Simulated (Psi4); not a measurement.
**Field calculation of ZnH2**

- system: ZnH2, SMILES [ZnH2]
- method: MP2/aug-cc-pVDZ-DK, RHF, DKH2, in an applied electric field (Psi4 1.11)

The geometry comes from this level: PBE0-D4/def2-TZVP.

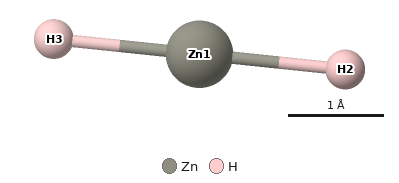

Fig. 1: The structure as given in the input (ball-and-stick view, seen at an oblique angle; atoms are numbered from 1 in the order of the input). Sticks mark near contacts.

## The input (calc.py)
```python
import psi4

psi4.set_memory(1600000000)
psi4.set_num_threads(1)
psi4.core.set_output_file('h2zn.out', False)

mol = psi4.geometry("""
Zn    -0.003700    -0.021600    -0.004400
H      0.590600     1.324200     0.465500
H     -0.597900    -1.367400    -0.474400
symmetry c1
no_reorient
no_com
""")

options = {'scf_type': 'df', 'freeze_core': True, 'mp2_type': 'df', 'perturb_h': True, 'perturb_with': 'dipole', 'perturb_dipole': [0.0, 0.001, 0.0], 'df_basis_mp2': 'cc-pvtz-ri', 'df_basis_scf': 'def2-universal-jkfit', 'relativistic': 'dkh', 'dkh_order': 2}
psi4.set_options(options)

e, wfn = psi4.energy("mp2/aug-cc-pVDZ-DK", molecule=mol, return_wfn=True)
print(f'total energy {e:.8f} hartree = {e * 27.211386:.5f} eV')
```

Machine: 1 thread of Intel Xeon (Granite Rapids), 16 GiB of memory available, shared host.

Command:
```bash
python calc.py
```

## Output
```
Relativistic analytic gradients are not implemented yet, re-routing to finite differences.

   => Loading Basis Set <=

    Name: AUG-CC-PVDZ-DK
    Role: ORBITAL
    Keyword: BASIS

         ---------------------------------------------------------
                                   SCF
                              RHF Reference
                        1 Threads,   1525 MiB Core
         ---------------------------------------------------------

  ==> Geometry <==

    Molecular point group: c1
    Full point group: C1

    Geometry (in Angstrom), charge = 0, multiplicity = 1:

       Center              X                  Y                   Z               Mass
    ------------   -----------------  -----------------  -----------------  -----------------
         ZN          -0.003700000000    -0.021600000000    -0.004400000000    63.929142010000
         H            0.590600000000     1.324200000000     0.465500000000     1.007825032230
         H           -0.597900000000    -1.367400000000    -0.474400000000     1.007825032230

  Running in c1 symmetry.

  Rotational constants: A =   7632.58883  B =      3.48414  C =      3.48255 [cm^-1]
  Rotational constants: A = 228819256.51254  B = 104451.81878  C = 104404.16056 [MHz]
  Nuclear repulsion =   20.728603551771204

  Charge       = 0
  Multiplicity = 1
  Electrons    = 32
  Nalpha       = 16
  Nbeta        = 16

  ==> Algorithm <==

  SCF Algorithm Type is DF.
  DIIS enabled.
  MOM disabled.
  Fractional occupation disabled.
  Guess Type is SAD.
  Energy threshold   = 1.00e-08
  Density threshold  = 1.00e-08
  Integral threshold = 1.00e-12

  ==> Primary Basis <==

  Basis Set: AUG-CC-PVDZ-DK
    Blend: AUG-CC-PVDZ-DK
    Number of shells: 29
    Number of basis functions: 77
    Number of Cartesian functions: 87
    Spherical Harmonics?: true
    Max angular momentum: 3

   => Loading Basis Set <=

    Name: DEF2-UNIVERSAL-JKFIT
    Role: JKFIT
    Keyword: DF_BASIS_SCF

   => Loading Basis Set <=

    Name: (AUG-CC-PVDZ-DK AUX)
    Role: DECON
    Keyword: BASIS_RELATIVISTIC

  ==> Integral Setup <==

  DFHelper Memory: AOs need 0.016 GiB; user supplied 1.118 GiB.
  SCF_SUBTYPE=INCORE selected. In-core MEM_DF algorithm will be used.
  Using in-core AOs.

  ==> MemDFJK: Density-Fitted J/K Matrices <==

    J tasked:                   Yes
    K tasked:                   Yes
    wK tasked:                   No
    Memory [MiB]:              1144
    Algorithm:                 Core
    Schwarz Cutoff:           1E-12
    Mask sparsity (%):       0.0000
    Fitting Condition:        1E-10

   => Auxiliary Basis Set <=

  Basis Set: DEF2-UNIVERSAL-JKFIT
    Blend: DEF2-UNIVERSAL-JKFIT
    Number of shells: 70
    Number of basis functions: 300
    Number of Cartesian functions: 417
    Spherical Harmonics?: true
    Max angular momentum: 6

  Perturbing V by 0.001000 mu(y).
    Computing 2-order Douglas-Kroll-Hess integrals.
    Adding Douglas-Kroll-Hess corrections to the potential integrals.
  Minimum eigenvalue in the overlap matrix is 5.3761847705E-04.
  Reciprocal condition number of the overlap matrix is 1.0246854679E-04.
    Using symmetric orthogonalization.

  ==> Pre-Iterations <==

  SCF Guess: Superposition of Atomic Densities via on-the-fly atomic UHF (no occupation information).

   -------------------------
    Irrep   Nso     Nmo
   -------------------------
     A         77      77
   -------------------------
    Total      77      77
   -------------------------

  ==> Iterations <==

                           Total Energy        Delta E     RMS |[F,P]|

   @DF-RHF iter SAD: -1791.30260431736883   -1.79130e+03   0.00000e+00
   @DF-RHF iter   1: -1793.29156139329234   -1.98896e+00   4.62485e-02 ADIIS/DIIS
   @DF-RHF iter   2: -1746.65132985650962    4.66402e+01   9.70058e-02 ADIIS/DIIS
   @DF-RHF iter   3: -1794.33818825070261   -4.76869e+01   3.57678e-02 ADIIS/DIIS
   @DF-RHF iter   4: -1795.32917109846767   -9.90983e-01   4.89452e-03 ADIIS/DIIS
   @DF-RHF iter   5: -1795.35175185060734   -2.25808e-02   9.17924e-04 ADIIS/DIIS
   @DF-RHF iter   6: -1795.35289482170970   -1.14297e-03   7.37518e-05 DIIS
   @DF-RHF iter   7: -1795.35290997662287   -1.51549e-05   2.44618e-05 DIIS
   @DF-RHF iter   8: -1795.35291088891358   -9.12291e-07   4.34814e-06 DIIS
   @DF-RHF iter   9: -1795.35291092510806   -3.61945e-08   6.60518e-07 DIIS
   @DF-RHF iter  10: -1795.35291092605689   -9.48830e-10   9.00703e-08 DIIS
   @DF-RHF iter  11: -1795.35291092609373   -3.68345e-11   1.28364e-08 DIIS
   @DF-RHF iter  12: -1795.35291092609350    2.27374e-13   5.38310e-09 DIIS
  Energy and wave function converged.

  ==> Post-Iterations <==

    Orbital Energies [Eh]
    ---------------------

    Doubly Occupied:

       1A   -357.557339     2A    -45.358382     3A    -39.169755
       4A    -39.169755     5A    -39.166190     6A     -5.827687
       7A     -3.909228     8A     -3.909228     9A     -3.906317
      10A     -0.797632    11A     -0.797632    12A     -0.793326
      13A     -0.789770    14A     -0.789770    15A     -0.468776
      16A     -0.399518

    Virtual:

      17A      0.023557    18A      0.025717    19A      0.027960
      20A      0.036224    21A      0.087617    22A      0.087640
      23A      0.088304    24A      0.125091    25A      0.153245
      26A      0.214441    27A      0.247375    28A      0.247420
      29A      0.254353    30A      0.254353    31A      0.262550
      32A      0.319024    33A      0.319032    34A      0.427703
      35A      0.467670    36A      0.467672    37A      0.506551
      38A      0.581575    39A      0.581577    40A      0.636205
      41A      0.865588    42A      0.923337    43A      0.923337
      44A      0.927679    45A      0.936351    46A      0.936353
      47A      0.986077    48A      1.485172    49A      1.485172
      50A      1.506838    51A      1.674903    52A      1.674903
      53A      1.770103    54A      1.862256    55A      1.862256
      56A      1.874025    57A      1.874025    58A      2.075415
      59A      2.075415    60A      2.381614    61A      2.418262
      62A      2.418262    63A      2.463223    64A      3.124373
      65A      3.801775    66A      4.255886    67A      4.255886
      68A      4.292578    69A      4.292578    70A      4.692142
      71A      7.034183    72A      7.034183    73A      7.042791
      74A      7.042791    75A      7.211202    76A      7.211202
      77A      7.675380

    Final Occupation by Irrep:
              A
    DOCC [    16 ]
    NA   [    16 ]
    NB   [    16 ]

  @DF-RHF Final Energy: -1795.35291092609350

   => Energetics <=

    Nuclear Repulsion Energy =             20.7286035517712044
    One-Electron Energy =               -2546.5424100505561000
    Two-Electron Energy =                 730.4608955726912427
    Total Energy =                      -1795.3529109260935002

Computation Completed

Properties will be evaluated at   0.000000,   0.000000,   0.000000 [a0]

Properties computed using the SCF density matrix

 Multipole Moments:

 ------------------------------------------------------------------------------------
     Multipole            Electronic (a.u.)      Nuclear  (a.u.)        Total (a.u.)
 ------------------------------------------------------------------------------------

 L = 1.  Multiply by 2.5417464519 to convert [e a0] to [Debye]
 Dipole X            :          0.2207403           -0.2235546           -0.0028143
 Dipole Y            :          1.2754042           -1.3061787           -0.0307745
 Dipole Z            :          0.2641631           -0.2662624           -0.0020993
 Magnitude           :                                                    0.0309742

 ------------------------------------------------------------------------------------

	total time  =          5 seconds =       0.08 minutes

  //>>>>>>>>>>>>>>>>>>>>>>>>>>>>>>>>>>>//
  //               DFMP2               //
  //<<<<<<<<<<<<<<<<<<<<<<<<<<<<<<<<<<<//
```

## Standard output
```
QcdbException BasisSetNotFound: BasisSet::construct: Unable to find a basis set for atom 1 for key RIFIT among:
  Shell Entries: ['ZN']
  Basis Sets: [('CC-PVTZ-RI', 'CC-PVTZ-RI', None)]
  File Path: ., ., ./share/psi4/basis
  Input Blocks:

Traceback (most recent call last):
  [frames left out]
psi4.driver.qcdb.exceptions.BasisSetNotFound: BasisSet::construct: Unable to find a basis set for atom 1 for key RIFIT among:
  Shell Entries: ['ZN']
  Basis Sets: [('CC-PVTZ-RI', 'CC-PVTZ-RI', None)]
  File Path: ., ., ./share/psi4/basis
  Input Blocks:
```

## What the run reported

```csv
quantity,value
outcome,refused by the program
```

## Diagnosis

Settings chosen away from the usual ones: df_basis_mp2 set to cc-pvtz-ri; df_basis_scf set to def2-universal-jkfit. The program refused the input: “QcdbException BasisSetNotFound: BasisSet::construct: Unable to find a basis set for atom 1 for key RIFIT among:”

Time and hardware: the Psi4 run behind this (3 atoms in its input) lasted 6.3 s of wall time on one thread of Intel Xeon 6975P-C (Granite Rapids). The machine was shared with other jobs, which can slow a run.
